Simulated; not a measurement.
# GdCu: a line through an energy map, part 2 of 2

One line of a two-coordinate grid on GdCu (Pm-3m, No. 221; 2 atoms in the cell): length along [111] over the lengths across it is varied, at volume per atom = 20.53 Å³.

DFT PBE, scalar-relativistic, plane waves, PAW. Earlier steps stand in the parts before.

## (6) Grid point (20.53 Å³, 1.436)

input.yaml reads:

```yaml
crystal:
  lattice:
    - [3.5024348277, 0.4445190269, 0.4445190269]
    - [0.4445190269, 3.5024348277, 0.4445190269]
    - [0.4445190269, 0.4445190269, 3.5024348277]
  atoms:
    - { symbol: Gd, position: [0.0, 0.0, 0.0], spin: 7.67 }
    - { symbol: Cu, position: [0.5, 0.5, 0.5] }
basis:
  ecutwfc: 420
kpoints:
  mp_grid: { grid: [14, 14, 14] }
hamiltonian:
  xc: pbe
scf:
  occupations: { method: gaussian, width: 0.15 }
output:
  forces: true
  stress: true
  eigenvalues: true
  populations: true
magnetization:
  spin_polarized: true
```

Command:

```sh
dft run input.yaml --threads 4 --pin off --max-ram 10240MiB --backend cpu --events-out ev --progress --plain --runs-dir out
```

Log, shortened:

```text
Warning: RAYON_NUM_THREADS=4 ignored (pool sized by the plan → 4); use --threads N
Gd: projections on atomic orbitals take those of the free atom [Kr 4d10] 4f7 5s2 5p6 5d1 6s2, of charge +0.00 (hamiltonian.pseudopotentials.projection_atoms); the dataset's partial waves leave at most 2.5e-4 of an orbital's norm unspanned inside its sphere
[...]
Pseudopotentials: kind: paw
Pseudopotential: Gd, paw, valence charge 18, recommended cutoff 420 eV (normal), Gd.paw
Pseudopotential: Cu, paw, valence charge 19, recommended cutoff 420 eV (normal), Cu.paw
Functional definition: PBE
[...]
Crystal: 2 atoms, lattice volume = 41.064 Å³
Basis set: ecut = 420 eV, 801 PW (Γ), exchange–correlation on 48×48×48 points (8 copies of the dense FFT grid, shifted against one another)
Bands: 27, of which v1, the nominal top of the filled ones, is band 19 counted from 1 (18 counted from 0)
Symmetry: 12 space group operations
[...]
Absolute magnetization: 7.4262 μB (∫|ρ↑−ρ↓|, with the PAW one-centre terms)
Spin contamination: 0.0153 ħ² per cell (⟨S²⟩ above its minimum at these occupations)
Per-site moments (μB) at R_I (Å): [(7.0292028885536695, 1.1550725929750287), (0.05378445781054499, 1.1550725929750287)]
Free energy (F): -15957.344835 eV
[...]
E sigma→0 (E₀):  -15957.332528 eV
Entropy (-TS):   -0.024615 eV (-12.307 meV/atom)
Fermi energy:    14.878025 eV
[...]
--- Forces (eV/Å), atoms counted from 1 ---
  atom   1  Gd    -0.00000000    -0.00000000    -0.00000000
  atom   2  Cu    -0.00000000    -0.00000000     0.00000000
[...]
--- Stress (GPa, compression-positive) ---
        8.807057      -2.957525      -2.957525
       -2.957525       8.807057      -2.957525
       -2.957525      -2.957525       8.807057
  P = ⅓ Tr σ = 8.8071 GPa (88.071 kbar)
--- Band table (eV; the first three rows and the last of 576) ---
[... band rows left out ...]
[...]
--- Löwdin populations: 2 sites ---
  site symbol       q [e]    m [muB]
     0     Gd     18.2751     7.3945
     1     Cu     18.5847    -0.0035
  spilling = 0.003788 (of n_electrons = 37.000000)
```

It took 30 s on 4 threads of Intel Xeon at 2.70GHz, shared host; peak memory 0.81 GiB.

Energy on the map's scale: 244 meV/atom.

## (7) Grid point (20.53 Å³, 1.620)

input.yaml: that of step 6 with these lines changed.

```diff
@@ -2,5 +2,5 @@
   lattice:
-    - [3.5024348277, 0.4445190269, 0.4445190269]
-    - [0.4445190269, 3.5024348277, 0.4445190269]
-    - [0.4445190269, 0.4445190269, 3.5024348277]
+    - [3.5446676124, 0.6072600556, 0.6072600556]
+    - [0.6072600556, 3.5446676124, 0.6072600556]
+    - [0.6072600556, 0.6072600556, 3.5446676124]
   atoms:
```

Command:

```sh
dft run input.yaml --threads 4 --pin off --max-ram 10240MiB --backend cpu --events-out ev --progress --plain --runs-dir out
```

Log, shortened:

```text
Warning: RAYON_NUM_THREADS=4 ignored (pool sized by the plan → 4); use --threads N
Gd: projections on atomic orbitals take those of the free atom [Kr 4d10] 4f7 5s2 5p6 5d1 6s2, of charge +0.00 (hamiltonian.pseudopotentials.projection_atoms); the dataset's partial waves leave at most 2.5e-4 of an orbital's norm unspanned inside its sphere
[...]
[... 4 set-up lines as earlier in the session ...]
[...]
Crystal: 2 atoms, lattice volume = 41.064 Å³
Basis set: ecut = 420 eV, 777 PW (Γ), exchange–correlation on 50×50×50 points (8 copies of the dense FFT grid, shifted against one another)
Bands: 27, of which v1, the nominal top of the filled ones, is band 19 counted from 1 (18 counted from 0)
[... 1 set-up line as earlier in the session ...]
[...]
Absolute magnetization: 7.5160 μB (∫|ρ↑−ρ↓|, with the PAW one-centre terms)
Spin contamination: 0.0147 ħ² per cell (⟨S²⟩ above its minimum at these occupations)
Per-site moments (μB) at R_I (Å): [(7.032592902561681, 1.1401526180837456), (0.07096882379865488, 1.1401526180837456)]
Free energy (F): -15957.191159 eV
[...]
E sigma→0 (E₀):  -15957.179177 eV
Entropy (-TS):   -0.023963 eV (-11.982 meV/atom)
Fermi energy:    14.903318 eV
[...]
--- Forces (eV/Å), atoms counted from 1 ---
  atom   1  Gd     0.00000000    -0.00000000    -0.00000000
  atom   2  Cu     0.00000000     0.00000000     0.00000000
[...]
--- Stress (GPa, compression-positive) ---
       11.644540      -1.878007      -1.878007
       -1.878007      11.644540      -1.878007
       -1.878007      -1.878007      11.644540
  P = ⅓ Tr σ = 11.6445 GPa (116.445 kbar)
--- Band table (eV; the first three rows and the last of 576) ---
[... band rows left out ...]
[...]
--- Löwdin populations: 2 sites ---
  site symbol       q [e]    m [muB]
     0     Gd     18.2633     7.4500
     1     Cu     18.5942     0.0063
  spilling = 0.003851 (of n_electrons = 37.000000)
```

It took 30 s on 4 threads of Intel Xeon at 2.70GHz, shared host; peak memory 0.81 GiB.

Energy on the map's scale: 321 meV/atom.

## (8) The run at (20.53 Å³, 1.828)

input.yaml: that of step 7 with these lines changed.

```diff
@@ -2,5 +2,5 @@
   lattice:
-    - [3.5446676124, 0.6072600556, 0.6072600556]
-    - [0.6072600556, 3.5446676124, 0.6072600556]
-    - [0.6072600556, 0.6072600556, 3.5446676124]
+    - [3.600329662, 0.778680981, 0.778680981]
+    - [0.778680981, 3.600329662, 0.778680981]
+    - [0.778680981, 0.778680981, 3.600329662]
   atoms:
```

Command:

```sh
dft run input.yaml --threads 4 --pin off --max-ram 10240MiB --backend cpu --events-out ev --progress --plain --runs-dir out
```

Log, shortened:

```text
[...]
SCF converged after 14 iterations
Magnetization: 7.5232 μB (22.2616 up, 14.7384 down)
Absolute magnetization: 7.5259 μB (∫|ρ↑−ρ↓|, with the PAW one-centre terms)
Spin contamination: 0.0147 ħ² per cell (⟨S²⟩ above its minimum at these occupations)
Per-site moments (μB) at R_I (Å): [(7.010776964495572, 1.1315301397373265), (0.07817209948925881, 1.1315301397373265)]
Free energy (F): -15957.118495 eV
[...]
E sigma→0 (E₀):  -15957.106088 eV
Entropy (-TS):   -0.024814 eV (-12.407 meV/atom)
Fermi energy:    14.918656 eV
[...]
--- Forces (eV/Å), atoms counted from 1 ---
  atom   1  Gd    -0.00000000    -0.00000000     0.00000000
  atom   2  Cu     0.00000000     0.00000000    -0.00000000
[...]
--- Stress (GPa, compression-positive) ---
       13.769905      -0.549150      -0.549150
       -0.549150      13.769905      -0.549150
       -0.549150      -0.549150      13.769905
  P = ⅓ Tr σ = 13.7699 GPa (137.699 kbar)
--- Band table (eV; the first three rows and the last of 576) ---
  k-point 0 ↑: bands = ["-98.5851", "-55.9614", "-55.9614", "-55.9230", "-29.9679", "-7.2942", "-7.2942", "-7.2388", "8.1576", "10.4835", "10.5051", "10.5051", "10.5310", "10.6051", "10.6108", "10.6108", "10.7359", "10.7359", "10.7847", "10.7847", "11.0322", "16.6273", "16.6273", [...]
--- Löwdin populations: 2 sites ---
  site symbol       q [e]    m [muB]
     0     Gd     18.2410     7.4261
     1     Cu     18.6086     0.0214
  spilling = 0.004065 (of n_electrons = 37.000000)
```

Wall time 28 s (4 threads of Intel Xeon at 2.70GHz, shared host); peak memory 0.81 GiB.

On the map this point reads 357 meV/atom.

## (9) The run at (20.53 Å³, 2.062)

input.yaml: that of step 8 with these lines changed.

```diff
@@ -2,5 +2,5 @@
   lattice:
-    - [3.600329662, 0.778680981, 0.778680981]
-    - [0.778680981, 3.600329662, 0.778680981]
-    - [0.778680981, 0.778680981, 3.600329662]
+    - [3.6701786786, 0.9597594492, 0.9597594492]
+    - [0.9597594492, 3.6701786786, 0.9597594492]
+    - [0.9597594492, 0.9597594492, 3.6701786786]
   atoms:
```

Command:

```sh
dft run input.yaml --threads 4 --pin off --max-ram 10240MiB --backend cpu --events-out ev --progress --plain --runs-dir out
```

Log, shortened:

```text
[...]
SCF converged after 14 iterations
Magnetization: 7.5069 μB (22.2534 up, 14.7466 down)
Absolute magnetization: 7.5091 μB (∫|ρ↑−ρ↓|, with the PAW one-centre terms)
Spin contamination: 0.0148 ħ² per cell (⟨S²⟩ above its minimum at these occupations)
Per-site moments (μB) at R_I (Å): [(6.9977414532627735, 1.1297762922372099), (0.07811311173522348, 1.1297762922372099)]
Free energy (F): -15957.107622 eV
[...]
E sigma→0 (E₀):  -15957.095645 eV
Entropy (-TS):   -0.023953 eV (-11.977 meV/atom)
Fermi energy:    14.930172 eV
[...]
--- Forces (eV/Å), atoms counted from 1 ---
  atom   1  Gd    -0.00000000     0.00000000    -0.00000000
  atom   2  Cu    -0.00000000    -0.00000000     0.00000000
[...]
--- Stress (GPa, compression-positive) ---
       14.241917       0.227788       0.227788
        0.227788      14.241917       0.227788
        0.227788       0.227788      14.241917
  P = ⅓ Tr σ = 14.2419 GPa (142.419 kbar)
--- Band table (eV; the first three rows and the last of 576) ---
  k-point 0 ↑: bands = ["-98.6012", "-55.9730", "-55.9610", "-55.9610", "-29.9648", "-7.2935", "-7.2680", "-7.2680", "8.1590", "10.4915", "10.5158", "10.5235", "10.5235", "10.6154", "10.6154", "10.6184", "10.7127", "10.7127", "10.7861", "10.8699", "10.8699", "16.7511", "16.9884", [...]
--- Löwdin populations: 2 sites ---
  site symbol       q [e]    m [muB]
     0     Gd     18.2341     7.4006
     1     Cu     18.6116     0.0256
  spilling = 0.004170 (of n_electrons = 37.000000)
```

Run time: 32 s. Hardware: 4 threads of Intel Xeon at 2.70GHz, shared host; peak memory 0.81 GiB.

Energy on the map's scale: 362 meV/atom.

## (10) The line in numbers

The summary covers parts 1 to 2.

```
length along [111] over the lengths across it, relative to the cubic cell  step  energy (meV/atom)  slope (meV/atom per unit)  pressure (GPa)  magnetic moment (μB per cell)  absolute magnetic moment (μB per cell)
                                                                    0.786     3                258                      −2852             7.4                           7.33                                    7.33
                                                                    0.886     –                 68                      −1098             4.6                           7.19                                    7.20
                                                                    1.000     4                 13                          0             3.8                           7.15                                    7.16
                                                                    1.128     –                 54                        548             4.5                           7.18                                    7.19
                                                                    1.273     5                145                        655             6.2                           7.27                                    7.28
                                                                    1.436     6                244                        528             8.8                           7.42                                    7.43
                                                                    1.620     7                321                        297            11.6                           7.51                                    7.52
                                                                    1.828     8                357                         77            13.8                           7.52                                    7.53
                                                                    2.062     9                362                        −28            14.2                           7.51                                    7.51
```

Energies count from the relaxed crystal. Rows without a step come from runs not printed here or follow by symmetry. Slopes come from the forces (and the stress, where the cell changes), not from differences of energies.

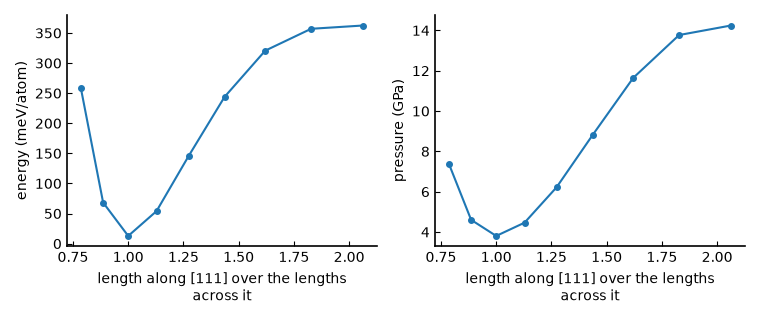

Energy and pressure along the line.

Along the line the energy is lowest at 1.000, 13 meV/atom from the zero. Energies and slopes round the minimum, fitted together, put the minimum at 1.0000, with a curvature of about 6700 meV/atom per (unit)². The highest point computed, at 2.062, lies 350 meV/atom above the lowest. This is one cut through a surface in two coordinates; the map's lowest point lies off it. Spin-orbit coupling is left out for Gd.
